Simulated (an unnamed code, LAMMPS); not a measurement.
# Liquid (K,Li)2CO3 at 900 K (180 atoms): from LDA to hybrid functionals, part 3 of 4

What does exact exchange change in liquid (K,Li)2CO3 at 900 K (180 atoms)?

unnamed code; Kohn-Sham DFT, PBE, PAW (set soft_2), plane waves.

The cell: 30 C, 90 O, 23 K and 37 Li. The starting topology of bonds comes from the classical model. The Brillouin zone is sampled at Γ only, in a cell whose shortest periodic width is 14 Å.

So far. Step 5 (Functional r2SCAN (500 eV)): Forces differ from the reference by 230 meV/Å r.m.s., 9.6 % of their size; the pressure by -2.6 GPa and the gap by +0.49 eV. It took 9.6 s and 11 cycles; the reference's time can't be set against it, since the two runs asked for unlike analyses. Step 6 (Functional LDA): Forces differ from the reference by 312 meV/Å r.m.s., 13 % of their size; the pressure by -5.2 GPa and the gap by -0.17 eV.

## (7) Functional PBE0

PBE0 mixes in a quarter of exact exchange at all ranges.

This step: Kohn-Sham DFT, PBE0, PAW (set soft_2), plane waves (unnamed code).

Input file input.yaml:

```yaml
crystal:
  lattice:
    - [13.62692, 0.0, 0.0]
    - [0.0, 13.62692, 0.0]
    - [0.0, 0.0, 13.62692]
  atoms:
    [... the 180 atom lines of step 3 ...]
kpoints:
  mp_grid: { grid: [1, 1, 1] }
hamiltonian:
  xc: pbe0
scf:
  occupations: { method: fixed }
output:
  forces: true
  stress: true
  populations: true
  dos:
    method: { smearing: { sigma: 0.08 } }
    de: 0.1
    projected: { site_lists: { C: [C], K: [K], Li: [Li], O: [O] } }
  eigenvalues: true
```

Run with:

```bash
$ dft run input.yaml --threads 6 --pin off --max-ram 102400MiB --backend cuda --events-out ev --progress --plain --runs-dir out
```

Numbers of over 12 decimals in the logs are rounded to 6 here.

Output:

```text
[...]
GPU FFT provider: cuFFT
GPU libraries: cuBLAS 13.8.2, cuFFT 12.4.0, cuSOLVER 12.3.4
Crystal: 180 atoms, lattice volume = 2530.423 Å³
Basis set: ecut = 420 eV, 49509 PW (Γ), exchange–correlation on 192×192×192 points (8 copies of the dense FFT grid, shifted against one another)
Bands: 669, of which v1, the nominal top of the filled ones, is band 489 counted from 1 (488 counted from 0)
Symmetry: 1 space group operations
[...]
k-points: 1
[...]
GPU buffer pool allocated for 884736 grid points (all kernels)
[...]
SCF iter   1: F=—  HF=-101603.275916 eV  |F-HF|=—  |Δ(HF+E_count)|=         —  Δρ=2.82e-3  dr2=2.77e-1  ethr=1.77e-3  ⟨swp⟩=13.0  Hψ=4686  notcnv=0  reapply=1
[...]
SCF iter   5: F=-101603.365464 eV  HF=-101603.365161 eV  |F-HF|=3.02e-4  |Δ(HF+E_count)|=   2.23e-3  Δρ=1.20e-4  dr2=2.10e-4  ethr=2.11e-8  ⟨swp⟩=4.0  Hψ=3456  notcnv=0
SCF 1 stopped early in 5 iterations: F = -101603.365464 eV  dr2 = 2.10e-4
[...]
GPU FFT provider: cuFFT
GPU libraries: cuBLAS 13.8.2, cuFFT 12.4.0, cuSOLVER 12.3.4
[...]
GPU buffer pool allocated for 884736 grid points (all kernels)
[...]
Exchange kernel: α = 0.2500, full range, Wigner–Seitz truncation, v(0) = 6364.1189 eV·Å³, q-mesh 1×1×1, nearest image of the exchange supercell L = 13.63 Å, pair-density grid 72×72×72, without the augmentation charges, whose exchange is taken in its separable form (sized by the pseudopotential files, [...]
Frozen-core exchange: fock
SCF iter   1: F=—  HF=-101624.024026 eV  |F-HF|=—  |Δ(HF+E_count)|=         —  Δρ=8.00e-3  dr2=1.37e0  ethr=2.15e-7  ⟨swp⟩=13.0  Hψ=5373  notcnv=0  reapply=1
[...]
SCF iter   6: F=—  HF=-101623.997133 eV  |F-HF|=—  |Δ(HF+E_count)|=   1.69e-3  Δρ=1.66e-4  dr2=6.74e-4  ethr=2.15e-7  ⟨swp⟩=4.0  Hψ=2176  notcnv=0
SCF iter   7: F=-101623.996936 eV  HF=-101623.996948 eV  |F-HF|=1.18e-5  |Δ(HF+E_count)|=   1.85e-4  Δρ=4.25e-5  dr2=5.25e-5  ethr=6.57e-8  ⟨swp⟩=4.0  Hψ=1830  notcnv=0
SCF 2 stopped early in 7 iterations: F = -101623.996936 eV  dr2 = 5.25e-5
[...]
hybrid outer 1: dexx = +4.780e-1 eV, tail = 4.48e-4 eV
GPU FFT provider: cuFFT
GPU libraries: cuBLAS 13.8.2, cuFFT 12.4.0, cuSOLVER 12.3.4
GPU buffer pool allocated for 884736 grid points (all kernels)
[...]
Frozen-core exchange: fock
SCF iter   1: F=—  HF=-101623.995404 eV  |F-HF|=—  |Δ(HF+E_count)|=         —  Δρ=5.86e-5  dr2=5.08e-5  ethr=2.29e-7  ⟨swp⟩=8.0  Hψ=1796  notcnv=0
[...]
SCF iter   5: F=—  HF=-101623.995406 eV  |F-HF|=—  |Δ(HF+E_count)|=   4.01e-7  Δρ=1.88e-6  dr2=2.97e-8  ethr=1.19e-11  ⟨swp⟩=12.0  Hψ=2690  notcnv=0  reapply=1
SCF iter   6: F=-101623.995406 eV  HF=-101623.995406 eV  |F-HF|=1.34e-9  |Δ(HF+E_count)|=   7.77e-9  Δρ=5.25e-7  dr2=7.40e-9  ethr=1.55e-11 (applied; sched 2.65e-12)  ⟨swp⟩=2.0  Hψ=1476  notcnv=0
SCF 3 converged in 6 iterations: F = -101623.995406 eV  dr2 = 7.40e-9
[...]
GPU FFT provider: cuFFT
GPU libraries: cuBLAS 13.8.2, cuFFT 12.4.0, cuSOLVER 12.3.4
GPU buffer pool allocated for 884736 grid points (all kernels)
[...]
Frozen-core exchange: fock
SCF iter   1: F=—  HF=-101623.995407 eV  |F-HF|=—  |Δ(HF+E_count)|=         —  Δρ=1.33e-6  dr2=1.70e-8  ethr=4.45e-11  ⟨swp⟩=13.0  Hψ=2837  notcnv=0  reapply=1
[...]
SCF iter   2: F=-101623.995407 eV  HF=-101623.995407 eV  |F-HF|=1.02e-10  |Δ(HF+E_count)|=   5.14e-9  Δρ=2.85e-7  dr2=1.09e-9  ethr=1.55e-11 (applied; sched 1.59e-12)  ⟨swp⟩=2.0  Hψ=1476  notcnv=0
SCF 4 converged in 2 iterations: F = -101623.995407 eV  dr2 = 1.09e-9
[...]
Free energy (F): -101623.995407 eV
Frozen-core exchange: fock
[...]
Internal energy: -101623.995407 eV  (E = F + TS)
E sigma→0 (E₀):  -101623.995407 eV
Fermi energy:    1.744922 eV
[...]
Σ components = -101623.995407   (vs F -101623.995407, Δ=-1.46e-11)
--- Forces (eV/Å), atoms counted from 1 ---
  atom   1  C      3.13550080     3.22469185     3.33728672
  atom   2  O      0.66342111    -3.51005273    -4.17172569
  atom   3  O     -1.97661255     0.65853026     0.57007593
  atom   4  O     -0.92199196    -0.44916047     0.84933605
[...]
atom 180  Li     0.03594803     0.16135670    -0.67288640
  max |Σ_I F_I| component: 4.74e-5 eV/Å
--- Stress (GPa, compression-positive) ---
        2.672971      -0.420084      -0.659579
       -0.420085       2.694214       0.612041
       -0.659581       0.612042       2.513426
  P = ⅓ Tr σ = 2.6269 GPa (26.269 kbar)
--- Band table (eV) ---
[...]
--- Löwdin populations: 180 sites ---
  site symbol       q [e]
     0      C      3.2909
     1      O      6.6794
     2      O      6.7424
[...]
179     Li      2.2320
  spilling = 0.009156 (of n_electrons = 978.000000)
```

The job ended after 2.5 min (1 × NVIDIA H100 80GB HBM3 with 6 threads of AMD EPYC 7R13 (Zen 3), shared host; peak memory 9.1 GiB).

That memory is the host's; the program planned up to 8.7 GiB on the GPU.

Forces differ from the reference by 427 meV/Å r.m.s., 18 % of their size; the pressure by -3.2 GPa and the gap by +2.5 eV. It took 2.5 min and 20 cycles; the reference's time can't be set against it, since the two runs asked for unlike analyses.

## (8) Functional PBEsol

PBEsol restores the gradient expansion of exchange for slowly varying densities and usually gives shorter bonds in solids than PBE.

This step: Kohn-Sham DFT, PBEsol, PAW (set soft_2), plane waves (unnamed code).

Edit input.yaml of step 7 so:

```diff
@@ -10,3 +10,3 @@
 hamiltonian:
-  xc: pbe0
+  xc: pbesol
 scf:
```

Output:

```text
[...]
GPU FFT provider: cuFFT
GPU libraries: cuBLAS 13.8.2, cuFFT 12.4.0, cuSOLVER 12.3.4
Crystal: 180 atoms, lattice volume = 2530.423 Å³
Basis set: ecut = 420 eV, 49509 PW (Γ), exchange–correlation on 192×192×192 points (8 copies of the dense FFT grid, shifted against one another)
Bands: 669, of which v1, the nominal top of the filled ones, is band 489 counted from 1 (488 counted from 0)
Symmetry: 1 space group operations
[...]
k-points: 1
[...]
GPU buffer pool allocated for 884736 grid points (all kernels)
[...]
SCF iter   1: F=—  HF=-100319.936766 eV  |F-HF|=—  |Δ(HF+E_count)|=         —  Δρ=8.05e-3  dr2=1.28e0  ethr=1.77e-3  ⟨swp⟩=5.0  Hψ=2358  notcnv=0  defer=178
[...]
SCF iter  10: F=—  HF=-100319.628574 eV  |F-HF|=—  |Δ(HF+E_count)|=   5.66e-7  Δρ=2.80e-6  dr2=2.02e-7  ethr=1.12e-10  ⟨swp⟩=2.0  Hψ=921  notcnv=0  defer=178
SCF iter  11: F=-100319.628574 eV  HF=-100319.628574 eV  |F-HF|=2.41e-8  |Δ(HF+E_count)|=   1.79e-7  Δρ=1.02e-6  dr2=3.12e-8  ethr=1.02e-11  ⟨swp⟩=16.0  Hψ=4363  notcnv=0
SCF 1 converged in 11 iterations: F = -100319.628574 eV  dr2 = 3.12e-8
[...]
SCF converged after 11 iterations
Free energy (F): -100319.628574 eV
[...]
Internal energy: -100319.628574 eV  (E = F + TS)
E sigma→0 (E₀):  -100319.628574 eV
Fermi energy:    3.375043 eV
[...]
Σ components = -100319.628574   (vs F -100319.628574, Δ=0.00e0)
--- Forces (eV/Å), atoms counted from 1 ---
  atom   1  C      2.77212610     2.90908561     3.39348432
  atom   2  O      0.96877906    -3.70400549    -4.76823552
  atom   3  O     -2.40939589     1.14103917     0.55023594
  atom   4  O     -0.36774394    -0.46846899     1.43165092
[...]
atom 180  Li     0.03160450     0.17245740    -0.66757145
  max |Σ_I F_I| component: 7.13e-5 eV/Å
--- Stress (GPa, compression-positive) ---
        4.048284      -0.551274      -0.454435
       -0.551275       3.747761       0.426459
       -0.454436       0.426459       3.768994
  P = ⅓ Tr σ = 3.8550 GPa (38.550 kbar)
--- Band table (eV) ---
[...]
--- Löwdin populations: 180 sites ---
  site symbol       q [e]
     0      C      3.3572
     1      O      6.6467
     2      O      6.7084
[...]
179     Li      2.2486
  spilling = 0.009535 (of n_electrons = 978.000000)
```

The job ended after 4.5 s (1 × NVIDIA H100 80GB HBM3 with 6 threads; peak memory 1.4 GiB).

That memory is the host's; the program planned up to 6.8 GiB on the GPU.

Forces differ from the reference by 113 meV/Å r.m.s., 4.7 % of their size; the pressure by -1.9 GPa and the gap by -0.019 eV.

## (9) Functional B3LYP

B3LYP mixes in a fifth of exact exchange at all ranges, with LYP correlation.

This step: Kohn-Sham DFT, B3LYP, PAW (set soft_2), plane waves (unnamed code).

Edit input.yaml of step 8 so:

```diff
@@ -10,3 +10,3 @@
 hamiltonian:
-  xc: pbesol
+  xc: b3lyp
 scf:
```

Output:

```text
[...]
GPU FFT provider: cuFFT
GPU libraries: cuBLAS 13.8.2, cuFFT 12.4.0, cuSOLVER 12.3.4
Crystal: 180 atoms, lattice volume = 2530.423 Å³
Basis set: ecut = 420 eV, 49509 PW (Γ), exchange–correlation on 192×192×192 points (8 copies of the dense FFT grid, shifted against one another)
Bands: 669, of which v1, the nominal top of the filled ones, is band 489 counted from 1 (488 counted from 0)
Symmetry: 1 space group operations
[...]
k-points: 1
[...]
GPU buffer pool allocated for 884736 grid points (all kernels)
[...]
SCF iter   1: F=—  HF=-101949.518549 eV  |F-HF|=—  |Δ(HF+E_count)|=         —  Δρ=1.11e-2  dr2=1.87e0  ethr=1.77e-3  ⟨swp⟩=13.0  Hψ=4677  notcnv=0  reapply=1
[...]
SCF iter   5: F=—  HF=-101949.023921 eV  |F-HF|=—  |Δ(HF+E_count)|=   5.12e-3  Δρ=1.82e-4  dr2=4.79e-4  ethr=2.44e-6  ⟨swp⟩=4.0  Hψ=1723  notcnv=0
SCF iter   6: F=-101949.024010 eV  HF=-101949.024067 eV  |F-HF|=5.69e-5  |Δ(HF+E_count)|=   1.47e-4  Δρ=8.38e-5  dr2=1.27e-4  ethr=4.90e-8  ⟨swp⟩=4.0  Hψ=2105  notcnv=0
SCF 1 stopped early in 6 iterations: F = -101949.024010 eV  dr2 = 1.27e-4
[...]
GPU FFT provider: cuFFT
GPU libraries: cuBLAS 13.8.2, cuFFT 12.4.0, cuSOLVER 12.3.4
[...]
GPU buffer pool allocated for 884736 grid points (all kernels)
[...]
Frozen-core exchange: fock
SCF iter   1: F=—  HF=-101996.861649 eV  |F-HF|=—  |Δ(HF+E_count)|=         —  Δρ=6.68e-3  dr2=9.69e-1  ethr=1.29e-7  ⟨swp⟩=13.0  Hψ=5456  notcnv=0  reapply=1
[...]
SCF iter   6: F=—  HF=-101996.770809 eV  |F-HF|=—  |Δ(HF+E_count)|=   5.41e-3  Δρ=2.82e-4  dr2=1.87e-3  ethr=1.26e-7  ⟨swp⟩=6.0  Hψ=2145  notcnv=0
SCF iter   7: F=-101996.770258 eV  HF=-101996.770285 eV  |F-HF|=2.63e-5  |Δ(HF+E_count)|=   5.24e-4  Δρ=5.36e-5  dr2=4.95e-5  ethr=1.26e-7  ⟨swp⟩=4.0  Hψ=1864  notcnv=0
SCF 2 stopped early in 7 iterations: F = -101996.770258 eV  dr2 = 4.95e-5
[...]
hybrid outer 1: dexx = +2.422e-1 eV, tail = 2.43e-4 eV
GPU FFT provider: cuFFT
GPU libraries: cuBLAS 13.8.2, cuFFT 12.4.0, cuSOLVER 12.3.4
GPU buffer pool allocated for 884736 grid points (all kernels)
[...]
Frozen-core exchange: fock
SCF iter   1: F=—  HF=-101996.769667 eV  |F-HF|=—  |Δ(HF+E_count)|=         —  Δρ=5.56e-5  dr2=4.77e-5  ethr=1.24e-7  ⟨swp⟩=8.0  Hψ=1775  notcnv=0
[...]
SCF iter   6: F=—  HF=-101996.769658 eV  |F-HF|=—  |Δ(HF+E_count)|=   1.16e-7  Δρ=1.13e-6  dr2=1.84e-8  ethr=8.38e-12 (applied; sched 1.00e-12)  ⟨swp⟩=13.0  Hψ=2416  notcnv=0  reapply=1
SCF iter   7: F=-101996.769658 eV  HF=-101996.769658 eV  |F-HF|=5.68e-10  |Δ(HF+E_count)|=   5.43e-9  Δρ=2.40e-7  dr2=1.35e-9  ethr=1.53e-11 (applied; sched 1.00e-12)  ⟨swp⟩=2.0  Hψ=1476  notcnv=0
SCF 3 converged in 7 iterations: F = -101996.769658 eV  dr2 = 1.35e-9
[...]
Free energy (F): -101996.769659 eV
Frozen-core exchange: fock
[...]
Internal energy: -101996.769659 eV  (E = F + TS)
E sigma→0 (E₀):  -101996.769659 eV
Fermi energy:    2.066602 eV
[...]
Σ components = -101996.769659   (vs F -101996.769659, Δ=0.00e0)
--- Forces (eV/Å), atoms counted from 1 ---
  atom   1  C      3.10426713     3.11324706     3.37203220
  atom   2  O      0.71024126    -3.57273133    -4.35403796
  atom   3  O     -2.15860150     0.85761495     0.57639823
  atom   4  O     -0.74225257    -0.45596046     1.05345489
[...]
atom 180  Li     0.02630130     0.18785045    -0.69035638
  max |Σ_I F_I| component: 1.97e-4 eV/Å
--- Stress (GPa, compression-positive) ---
        3.822813      -0.446398      -0.604689
       -0.446396       3.744844       0.571423
       -0.604688       0.571422       3.684196
  P = ⅓ Tr σ = 3.7506 GPa (37.506 kbar)
--- Band table (eV) ---
[...]
--- Löwdin populations: 180 sites ---
  site symbol       q [e]
     0      C      3.2860
     1      O      6.6794
     2      O      6.7414
[...]
179     Li      2.2352
  spilling = 0.009195 (of n_electrons = 978.000000)
```

It took 2.1 min on 1 × NVIDIA H100 80GB HBM3 with 6 threads; peak memory 9.1 GiB.

That memory is the host's; the program planned up to 8.7 GiB on the GPU.

Forces differ from the reference by 327 meV/Å r.m.s., 14 % of their size; the pressure by -2.0 GPa and the gap by +2.0 eV. It took 2.1 min and 20 cycles; the reference's time can't be set against it, since the two runs asked for unlike analyses.

## (10) Changed: crystal.symmetry.detect = false

Changed here: crystal.symmetry.detect = false.

This step: Kohn-Sham DFT, PBE, PAW (set soft_2), plane waves (unnamed code).

Edit input.yaml of step 9 so:

```diff
@@ -7,2 +7,3 @@
     [... the 180 atom lines of step 3 ...]
+  symmetry: { detect: false }
 kpoints:
@@ -10,3 +11,3 @@
 hamiltonian:
-  xc: b3lyp
+  xc: pbe
 scf:
@@ -18,3 +19,3 @@
   dos:
-    method: { smearing: { sigma: 0.08 } }
+    method: { smearing: { sigma: 0.15 } }
     de: 0.1
```

Output:

```text
[...]
GPU FFT provider: cuFFT
GPU libraries: cuBLAS 13.8.2, cuFFT 12.4.0, cuSOLVER 12.3.4
Crystal: 180 atoms, lattice volume = 2530.423 Å³
Basis set: ecut = 420 eV, 49509 PW (Γ), exchange–correlation on 192×192×192 points (8 copies of the dense FFT grid, shifted against one another)
Bands: 669, of which v1, the nominal top of the filled ones, is band 489 counted from 1 (488 counted from 0)
Symmetry: 1 space group operations
k-points: 1
[...]
GPU buffer pool allocated for 884736 grid points (all kernels)
[...]
SCF iter   1: F=—  HF=-101603.309224 eV  |F-HF|=—  |Δ(HF+E_count)|=         —  Δρ=2.76e-3  dr2=2.73e-1  ethr=1.77e-3  ⟨swp⟩=5.0  Hψ=2335  notcnv=0  defer=178
[...]
SCF iter   9: F=—  HF=-101603.308156 eV  |F-HF|=—  |Δ(HF+E_count)|=   9.72e-7  Δρ=3.25e-6  dr2=2.71e-7  ethr=2.14e-10  ⟨swp⟩=3.0  Hψ=1047  notcnv=0  defer=178
SCF iter  10: F=-101603.308156 eV  HF=-101603.308156 eV  |F-HF|=2.40e-8  |Δ(HF+E_count)|=   1.39e-7  Δρ=1.78e-6  dr2=7.26e-8  ethr=1.02e-11  ⟨swp⟩=16.0  Hψ=4400  notcnv=0
SCF 1 converged in 10 iterations: F = -101603.308156 eV  dr2 = 7.26e-8
[...]
SCF converged after 10 iterations
Free energy (F): -101603.308156 eV
[...]
Internal energy: -101603.308156 eV  (E = F + TS)
E sigma→0 (E₀):  -101603.308156 eV
Fermi energy:    3.451202 eV
[...]
Σ components = -101603.308156   (vs F -101603.308156, Δ=0.00e0)
--- Forces (eV/Å), atoms counted from 1 ---
  atom   1  C      2.75372745     2.85302422     3.45751317
  atom   2  O      1.04813945    -3.86127050    -4.99385102
  atom   3  O     -2.66310988     1.33556804     0.58754433
  atom   4  O     -0.21591846    -0.43907300     1.62881388
[...]
atom 180  Li     0.03416877     0.18105383    -0.67656930
  max |Σ_I F_I| component: 7.51e-5 eV/Å
--- Stress (GPa, compression-positive) ---
        6.023093      -0.597182      -0.386936
       -0.597182       5.574873       0.379419
       -0.386936       0.379419       5.743243
  P = ⅓ Tr σ = 5.7804 GPa (57.804 kbar)
--- Band table (eV) ---
[...]
--- Löwdin populations: 180 sites ---
  site symbol       q [e]
     0      C      3.3464
     1      O      6.6546
     2      O      6.7163
[...]
179     Li      2.2436
  spilling = 0.009341 (of n_electrons = 978.000000)
```

Elapsed: 6.3 s, on 1 × NVIDIA H100 80GB HBM3 with 6 threads; peak memory 1.4 GiB.

That memory is the host's; the program planned up to 6.8 GiB on the GPU.

Forces differ from the reference by 0.001 meV/Å r.m.s., 0 % of their size.

## (11) What each setting buys

Each row is set against the plane-wave reference (Kohn-Sham DFT, PBE, PAW (set soft_2), plane waves; r.m.s. force component 2.40 eV/Å). Times are for 1 × NVIDIA H100 80GB HBM3 with 6 threads of AMD EPYC 7R13 (Zen 3), shared host. The reference's time includes grids, which some other runs skip.

```
                            run  Δ force, r.m.s. (meV/Å)  share of r.m.s. force (%)  Δ pressure (GPa)  Δ gap (eV)  cycles     time  host memory (GiB)  planned on the GPU (GiB)
                      reference                        -                          -                 -           -      10    5.3 s                1.4                       6.8
               functional HSE06                      425                       17.7             -3.11        1.70      18  2.4 min                9.1                       8.7
     functional r2SCAN (500 eV)                      230                       9.57             -2.58       0.485      11    9.6 s                1.8                       8.2
                 functional LDA                      312                       13.0             -5.18      -0.170      11    6.2 s                1.4                       6.9
                functional PBE0                      427                       17.8             -3.15        2.48      20  2.5 min                9.1                       8.7
              functional PBEsol                      113                       4.72             -1.93      -0.019      11    4.5 s                1.4                       6.8
               functional B3LYP                      327                       13.6             -2.03        1.98      20  2.1 min                9.1                       8.7
crystal.symmetry.detect = false                    0.001                          0                 0           0      10    6.3 s                1.4                       6.8
```

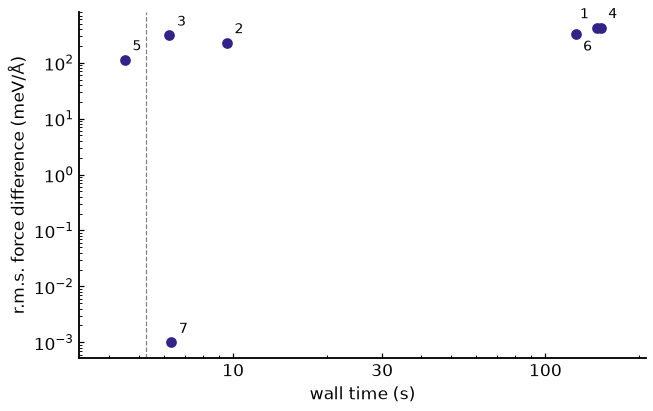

Force difference from the reference against wall time; the dashed line marks the reference's time. Points: 1 functional HSE06; 2 functional r2SCAN (500 eV); 3 functional LDA; 4 functional PBE0; 5 functional PBEsol; 6 functional B3LYP; 7 crystal.symmetry.detect = false.

[end of part 3 of 4]

[Logs are printed without paths, hosts, clocks, repeated set-up lines and the standing remarks that a program may print on its own settings, such as how far it seeks lower states.]

[Hosts, paths, dates, database ids (printed as entryN), source tags and the programs' standing remarks are cut or masked in the printed files.]
